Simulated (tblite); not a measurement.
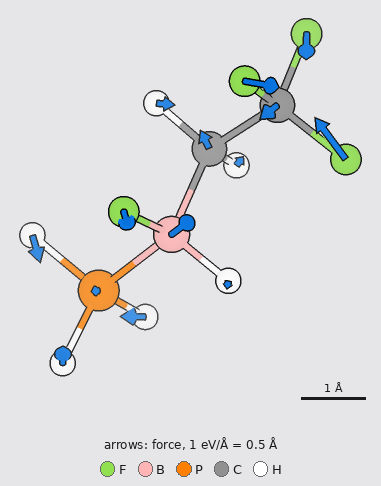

Starting geometry of C2H6BF4P with the computed forces as blue arrows. The picture is a ball-and-stick view, seen from a free direction.

Level of theory: GFN2-xTB geometry optimisation, gas phase in tblite 0.8.0. 

**Is this structure relaxed? If not, where do the atoms go?**

It isn't relaxed: the largest force vector, on the B atom, is 2.21 eV/Å. The final displacements follow the starting forces only in part (cosine between the two patterns 0.41). The energy falls by 14.8 kcal/mol in 76 geometry steps. An H atom moves most after the best rigid fit: 0.53 Å. By element the largest moves are H 0.53 Å, F 0.34 Å, B 0.12 Å, P 0.12 Å, C 0.10 Å. Some distances before and after: B–P 1.877 → 2.039 Å, B–F 1.465 → 1.389 Å, C–F 1.384 → 1.345 Å, H–P 1.415 → 1.377 Å. Among the angles between lasting bonds that change: B–P–H 109.7° → 134.5°, F–B–P 109.2° → 93.6°, H–P–H 109.0° → 97.5°. The run took 0.44 s on 1 thread of Arm Neoverse V1, on a shared host.
